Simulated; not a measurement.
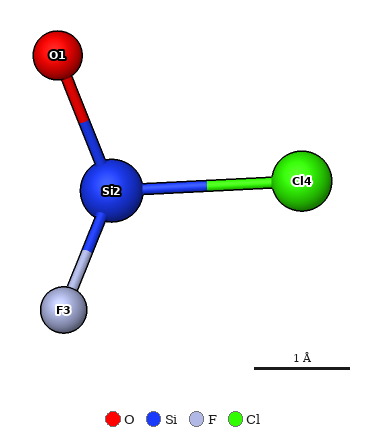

**Figure 1.** The input geometry (ball-and-stick view, seen at a tilt; atoms are numbered from 1 in the order of the input).

# Geometry relaxation, with input and output: SiClOF

The run: geometry relaxation of SiClOF. Method and program: B3LYP/def2-SVP, RKS.

Figures and captions count atoms from 1; the log counts them from 0 in places.

## Log
```
The last accepted step is kept in runs//last_step.txt (removed where the run ends without a failure and the disk answers)
Functional definition: B3LYP
  name "B3LYP"
  parameter a0 = 0.2
  parameter ax = 0.72
  parameter ac = 0.81
  exchange = (1 - a0 - ax)*slater_x + ax*b88_x + a0*exact_x
  correlation = (1 - ac)*vwn_rpa_c + ac*lyp_c
620 factors; integrals over basis functions are off by at most 4.9e-4 eV
mean field evaluation 1: about -25144.9705 eV, gradient 7.0e1 eV
mean field evaluation 2: about -25001.8329 eV, gradient 2.1e2 eV
mean field evaluation 4: about -25152.7397 eV, gradient 4.0e1 eV
mean field evaluation 8: about -25155.6525 eV, gradient 2.8e-1 eV
mean field evaluation 16: about -25155.6565 eV, gradient 6.0e-5 eV
mean field -25155.65654663 eV, -924.4533269721 hartree, gradient 6.0e-5 eV, S^2 0.000000; 0 other end points of the search recorded, 0 dependent functions left out
the calculation of the forces begins
reference -25155.65672403 eV, -924.4533334914 hartree; 24, 24 occupied and 40, 40 virtual orbitals, 620 factors
relax step   1: F+E_penalty+E_count = -25155.65654663 eV  Δ(F+E_penalty+E_count) = +0.000e0 eV  max|allowed force component| = 5.531e0 eV/Å  Δτ_max = 0.0000 Å  (29 SCF iters, accepted)
these checks for a lower state are left out or cut short: starts, cluster_reference, orbital_swaps, neighbouring_geometries, increment
620 factors; integrals over basis functions are off by at most 3.7e-4 eV
mean field -25156.54398553 eV, -924.4859397501 hartree, gradient 2.0e-5 eV, S^2 0.000000; 0 other end points of the search recorded, 0 dependent functions left out
the calculation of the forces begins
reference -25156.54416306 eV, -924.4859462745 hartree; 24, 24 occupied and 40, 40 virtual orbitals, 620 factors
relax step   2: F+E_penalty+E_count = -25156.54398553 eV  Δ(F+E_penalty+E_count) = -8.874e-1 eV  max|allowed force component| = 3.767e0 eV/Å  Δτ_max = 0.1979 Å  (35 SCF iters, accepted)
these checks for a lower state are left out or cut short: starts, cluster_reference, orbital_swaps, neighbouring_geometries, increment
620 factors; integrals over basis functions are off by at most 2.5e-4 eV
mean field evaluation 32: about -25156.8088 eV, gradient 4.0e-5 eV
mean field -25156.80876553 eV, -924.4956702358 hartree, gradient 4.0e-5 eV, S^2 0.000000; 0 other end points of the search recorded, 0 dependent functions left out
the calculation of the forces begins
reference -25156.80894223 eV, -924.4956767295 hartree; 24, 24 occupied and 40, 40 virtual orbitals, 620 factors
relax step   3: F+E_penalty+E_count = -25156.80876553 eV  Δ(F+E_penalty+E_count) = -2.648e-1 eV  max|allowed force component| = 3.659e0 eV/Å  Δτ_max = 0.1953 Å  (28 SCF iters, accepted)
these checks for a lower state are left out or cut short: starts, cluster_reference, orbital_swaps, neighbouring_geometries, increment
620 factors; integrals over basis functions are off by at most 2.4e-4 eV
mean field -25157.03053629 eV, -924.5038201611 hartree, gradient 2.2e-5 eV, S^2 0.000000; 0 other end points of the search recorded, 0 dependent functions left out
the calculation of the forces begins
reference -25157.03071279 eV, -924.5038266471 hartree; 24, 24 occupied and 40, 40 virtual orbitals, 620 factors
relax step   4: F+E_penalty+E_count = -25157.03053629 eV  Δ(F+E_penalty+E_count) = -2.218e-1 eV  max|allowed force component| = 2.753e0 eV/Å  Δτ_max = 0.0619 Å  (28 SCF iters, accepted)
these checks for a lower state are left out or cut short: starts, cluster_reference, orbital_swaps, neighbouring_geometries, increment
620 factors; integrals over basis functions are off by at most 2.3e-4 eV
mean field -25157.18135263 eV, -924.5093625592 hartree, gradient 1.2e-5 eV, S^2 0.000000; 0 other end points of the search recorded, 0 dependent functions left out
the calculation of the forces begins
reference -25157.18153006 eV, -924.5093690797 hartree; 24, 24 occupied and 40, 40 virtual orbitals, 620 factors
relax step   5: F+E_penalty+E_count = -25157.18135263 eV  Δ(F+E_penalty+E_count) = -1.508e-1 eV  max|allowed force component| = 3.997e-1 eV/Å  Δτ_max = 0.0682 Å  (29 SCF iters, accepted)
these checks for a lower state are left out or cut short: starts, cluster_reference, orbital_swaps, neighbouring_geometries, increment
620 factors; integrals over basis functions are off by at most 2.3e-4 eV
mean field -25157.18262145 eV, -924.5094091876 hartree, gradient 3.8e-5 eV, S^2 0.000000; 0 other end points of the search recorded, 0 dependent functions left out
the calculation of the forces begins
reference -25157.18279788 eV, -924.5094156712 hartree; 24, 24 occupied and 40, 40 virtual orbitals, 620 factors
relax step   6: F+E_penalty+E_count = -25157.18262145 eV  Δ(F+E_penalty+E_count) = -1.269e-3 eV  max|allowed force component| = 3.790e-1 eV/Å  Δτ_max = 0.0325 Å  (25 SCF iters, accepted)
these checks for a lower state are left out or cut short: starts, cluster_reference, orbital_swaps, neighbouring_geometries, increment
620 factors; integrals over basis functions are off by at most 2.4e-4 eV
mean field -25157.18780045 eV, -924.5095995120 hartree, gradient 4.1e-5 eV, S^2 0.000000; 0 other end points of the search recorded, 0 dependent functions left out
the calculation of the forces begins
reference -25157.18797732 eV, -924.5096060122 hartree; 24, 24 occupied and 40, 40 virtual orbitals, 620 factors
relax step   7: F+E_penalty+E_count = -25157.18780045 eV  Δ(F+E_penalty+E_count) = -5.179e-3 eV  max|allowed force component| = 1.865e-2 eV/Å  Δτ_max = 0.0144 Å  (25 SCF iters, accepted)
these checks for a lower state are left out or cut short: starts, cluster_reference, orbital_swaps, neighbouring_geometries, increment
620 factors; integrals over basis functions are off by at most 2.4e-4 eV
mean field -25157.18780628 eV, -924.5095997265 hartree, gradient 4.1e-5 eV, S^2 0.000000; 0 other end points of the search recorded, 0 dependent functions left out
the calculation of the forces begins
reference -25157.18798318 eV, -924.5096062274 hartree; 24, 24 occupied and 40, 40 virtual orbitals, 620 factors
relax step   8: F+E_penalty+E_count = -25157.18780628 eV  Δ(F+E_penalty+E_count) = -5.837e-6 eV  max|allowed force component| = 7.547e-3 eV/Å  Δτ_max = 0.0013 Å  (20 SCF iters, accepted)
620 factors; integrals over basis functions are off by at most 2.4e-4 eV
mean field evaluation 64: about -25058.7503 eV, gradient 1.9e2 eV
```

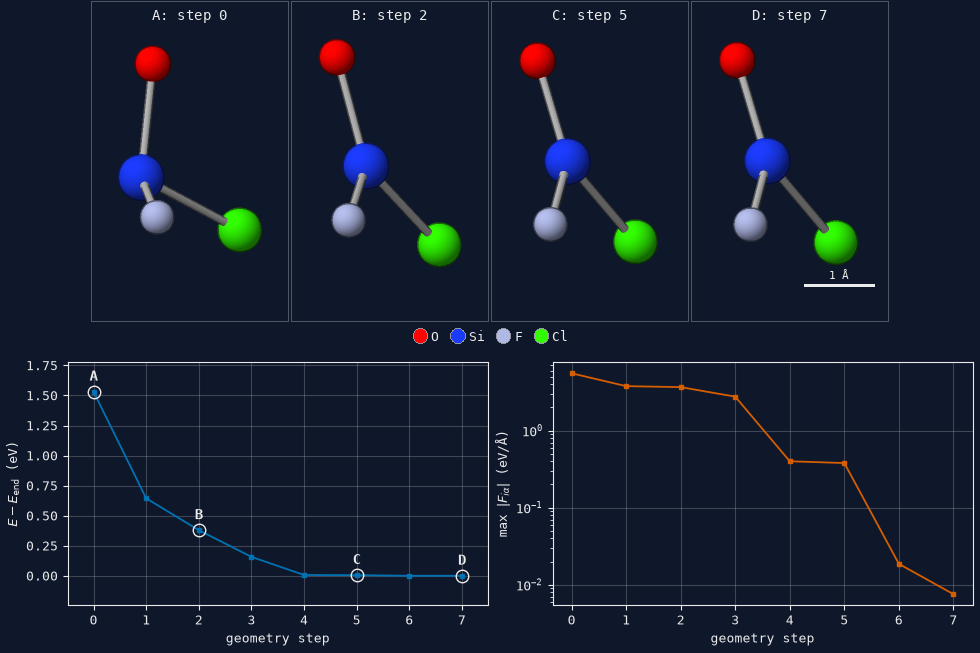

**Figure 2.** Frames of the relaxation (ball-and-stick view, seen at a tilt) above the curves, on which the letters mark them (the first geometry is step 0 here and step 1 in the log).

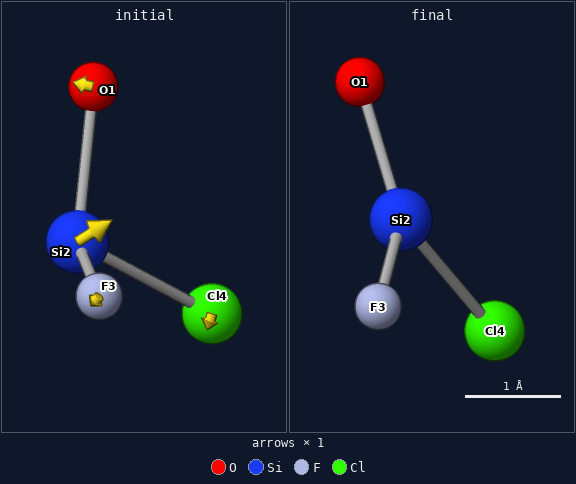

**Figure 3.** Before (left) and after (right) the relaxation, at one scale (ball-and-stick view, seen at a tilt). The yellow arrows give the displacements, at true length. The largest move after the best rigid fit is that of Si2, 0.45 Å. Largest moves by element: Si 0.45 Å, O 0.23 Å, Cl 0.19 Å, F 0.16 Å. Among the contacts that change: O1–Si2 1.643 → 1.521 Å, Si2–F3 1.574 → 1.601 Å, Si2–Cl4 2.012 → 2.026 Å. Among the angles that change: O1–Si2–Cl4 105.6° → 127.8°, O1–Si2–F3 113.3° → 126.5°, F3–Si2–Cl4 108.3° → 105.6°. After 7 geometry steps the energy has fallen by 1.531 eV. Largest force component: 5.5 eV/Å at the start, 0.0075 eV/Å at the end. (Atoms are counted from 1 in the order of the input.)

```
mean field -25157.18780628 eV, -924.5095997265 hartree, gradient 4.1e-5 eV, S^2 0.000000; 1 other end points of the search recorded, 0 dependent functions left out
the calculation of the forces begins
reference -25157.18798318 eV, -924.5096062274 hartree; 24, 24 occupied and 40, 40 virtual orbitals, 620 factors
Total energy: -25157.18798318 eV, -924.5096062274 hartree
Atom 0 at     1.375466    -0.957090     0.393403 Å, force    -0.001665     0.002550     0.004380 eV/Å
Atom 1 at    -0.049470    -0.473465     0.173310 Å, force     0.003906    -0.004883    -0.007547 eV/Å
Atom 2 at    -0.960731     0.318235     1.225184 Å, force    -0.000077     0.001032     0.002266 eV/Å
Atom 3 at    -1.191166    -0.686180    -1.486396 Å, force    -0.002164     0.001302     0.000901 eV/Å
Dipole moment:    -0.466335     0.112680    -0.184809 e Å
```

## Trajectory as extended XYZ (Å, eV, eV/Å), 8 frames, from step=1 to step=8
```
4
Properties=species:S:1:pos:R:3:forces:R:3 step=1 energy=-25155.65655
O     1.2052   -1.1209    0.3510   -1.5139   3.4611  -0.5653
Si    0.0020   -0.0373    0.0719    3.3703  -5.5311   0.7551
F    -0.9445    0.1755    1.3111   -0.9901   1.3689   0.8577
Cl   -1.0886   -0.8158   -1.4285   -0.8663   0.7010  -1.0475
4
Properties=species:S:1:pos:R:3:forces:R:3 step=2 energy=-25156.54399
O     1.3155   -1.0517    0.4268   -2.7638   2.5306  -1.1816
Si   -0.0386   -0.2309    0.0778    3.0056  -3.7673   1.6431
F    -0.9265    0.2410    1.3354   -0.2295   0.5888  -0.6349
Cl   -1.1762   -0.7569   -1.5345   -0.0123   0.6479   0.1733
4
Properties=species:S:1:pos:R:3:forces:R:3 step=3 energy=-25156.80877
O     1.3923   -0.9838    0.4619   -3.6588   1.4507  -1.3379
Si   -0.0813   -0.4197    0.1037    3.0468  -1.3101   2.0997
F    -0.9137    0.3035    1.3287    0.2646  -0.4522  -1.5259
Cl   -1.2232   -0.6984   -1.5888    0.3473   0.3116   0.7640
4
Properties=species:S:1:pos:R:3:forces:R:3 step=4 energy=-25157.03054
O     1.3967   -0.9781    0.4419   -2.7529   1.0729  -0.8965
Si   -0.0606   -0.4389    0.1251    2.2831  -0.9526   1.4354
F    -0.9427    0.3048    1.2741    0.2584  -0.2836  -0.8821
Cl   -1.2193   -0.6863   -1.5356    0.2114   0.1634   0.3432
4
Properties=species:S:1:pos:R:3:forces:R:3 step=5 energy=-25157.18135
O     1.3873   -0.9553    0.4030   -0.3997   0.0988  -0.0786
Si   -0.0473   -0.4799    0.1780    0.1842  -0.1279  -0.3067
F    -0.9597    0.3181    1.2211   -0.0344   0.0174   0.0610
Cl   -1.2062   -0.6814   -1.4966    0.2499   0.0117   0.3243
4
Properties=species:S:1:pos:R:3:forces:R:3 step=6 energy=-25157.18262
O     1.3672   -0.9563    0.3889    0.0349  -0.0041   0.0035
Si   -0.0565   -0.4712    0.1665    0.2738   0.0235   0.3790
F    -0.9572    0.3181    1.2299   -0.0329   0.0056  -0.0351
Cl   -1.1795   -0.6891   -1.4797   -0.2758  -0.0250  -0.3474
4
Properties=species:S:1:pos:R:3:forces:R:3 step=7 energy=-25157.18780
O     1.3752   -0.9565    0.3945    0.0187  -0.0068   0.0002
Si   -0.0494   -0.4736    0.1726   -0.0035  -0.0041  -0.0099
F    -0.9598    0.3177    1.2247   -0.0138   0.0111   0.0125
Cl   -1.1919   -0.6860   -1.4864   -0.0014  -0.0001  -0.0027
4
Properties=species:S:1:pos:R:3:forces:R:3 step=8 energy=-25157.18781
O     1.3755   -0.9571    0.3934   -0.0017   0.0026   0.0044
Si   -0.0495   -0.4735    0.1733    0.0039  -0.0049  -0.0075
F    -0.9607    0.3182    1.2252   -0.0001   0.0010   0.0023
Cl   -1.1912   -0.6862   -1.4864   -0.0022   0.0013   0.0009
```

This output came from the following input.

## Input file
```yaml
crystal:
  periodic: [false, false, false]
  atoms:
    - {symbol: O, position_ang: [1.205200, -1.120900, 0.351000]}
    - {symbol: Si, position_ang: [0.002000, -0.037300, 0.071900]}
    - {symbol: F, position_ang: [-0.944500, 0.175500, 1.311100]}
    - {symbol: Cl, position_ang: [-1.088600, -0.815800, -1.428500]}
basis:
  gaussian:
    orbitals: def2-SVP
hamiltonian:
  xc: {name: B3LYP}
relax: {}
```

Run as:
```bash
dft run in.yaml --threads 1 --pin off --max-ram 3480MiB --events-out events.jsonl --progress --plain --runs-dir runs
```

## Key numbers

| quantity | value |
| --- | --- |
| outcome | converged |
| total energy | −924.509606 hartree |
| basis functions | 64 |
| largest force | 0.010 eV/Å |
| SCF solution under orbital rotations | stable |
| dipole moment | 2.47 D |
| hardware | 1 thread of Arm Neoverse V2, 24 GiB of memory available, shared host |
| wall time | 14 s |
| peak memory | 0.13 GiB |
